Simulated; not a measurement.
# SnO: a phonon dispersion with imaginary modes

SnO in the hexagonal space group P6₃mc, with a = 4.087 Å and c = 5.390 Å. The phonons were computed with PBEsol by density-functional perturbation theory on 3 × 3 × 2 wavevectors, at the computed lattice constants.

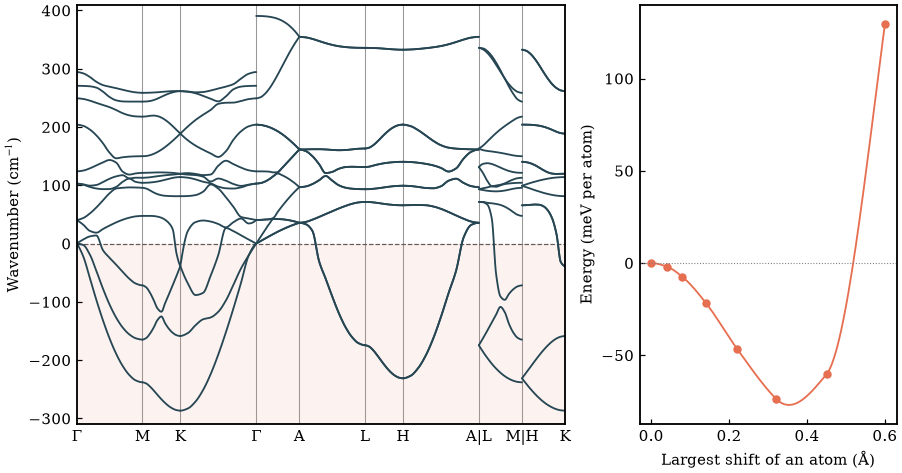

What lies below zero in the plot are imaginary frequencies. Four branches dip below zero; the softest mode has 287i cm⁻¹, at K. In the harmonic approximation the energy therefore falls when the atoms are displaced along that mode, so this structure of SnO isn't a minimum of the energy with PBEsol. In it O has 100 % of the kinetic energy. The right-hand panel shows the energy as the atoms are moved along this pattern in the fixed cell: it falls to −73.5 meV per atom at a shift of about 0.32 Å and then rises again, one side of a double well. Interpolated over the whole Brillouin zone, roughly 19 % of the modes are imaginary. Whether the structure survives at higher temperature isn't settled by this: that takes anharmonic calculations.

The structure was drawn up for calculations; no measured crystal of this kind stands behind it.

The run (DFPT phonons, PBEsol, SnO, 4 atoms, k-mesh 9×9×4, cutoff 420 eV, q-mesh 3×3×2) took 6.4 min on 4 threads of Arm Neoverse V2, shared host.
